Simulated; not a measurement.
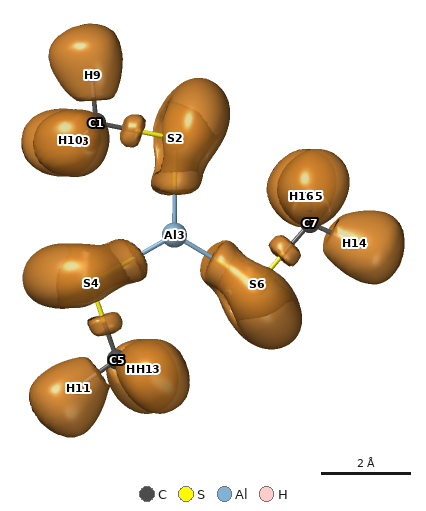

*C₃H₉AlS₃. Isosurface of the electron localisation function at 0.8 (orange), seen across its widest extent. Core shells and regions of very low density are left out.*

Geometry: PBE0-D4/def2-TZVP.

Computed with an electronic-structure code, RKS PBE0-D4/def2-TZVPP.

```xyz
16

C     0.5774   -1.9982    2.2826
S    -0.5462   -1.9288    0.8462
Al   -0.0009   -0.0019    0.0023
S     1.5393    1.2028    0.9504
C     1.5634    2.6529   -0.1574
S    -0.9966    0.7209   -1.7889
C    -2.1451   -0.6588   -2.1168
H     0.3857   -1.1783    2.9729
H     0.3773   -2.9416    2.7891
H     1.6196   -1.9789    1.9685
H     2.3173    3.3333    0.2367
H     1.8383    2.3691   -1.1719
H     0.5994    3.1588   -0.1651
H    -2.7055   -0.3915   -3.0119
H    -2.8414   -0.7965   -1.2913
H    -1.6048   -1.5858   -2.3011
```

### Identify the bonds, lone pairs and shells in this picture.

At this value the surface marks out three regions between bonded C–S atoms (shared pairs), nine regions around hydrogen nuclei and three regions on S in which the atom's valence shell and bonds are merged. Profiles from the grid: C–S (1.82 Å): the ELF peaks at about 0.90 between the atoms: a covalent bond. Al–S (2.17 Å): the ELF peaks at about 0.90 in the valence shell of S, 1.0 Å from its nucleus, and is about 0.90 at the midpoint.

The PBE0-D4/def2-TZVPP single point behind this (16 atoms in its input) took 6.5 s of wall time on one NVIDIA H100 GPU, with 2 threads of AMD EPYC 7R13. Command: `dft run in.yaml --threads 2 --pin off --events-out ev --progress --plain --max-ram 22528MiB --backend cuda --devices 0, --max-vram 18GiB`. The host and GPU were shared, and the program was a development build.
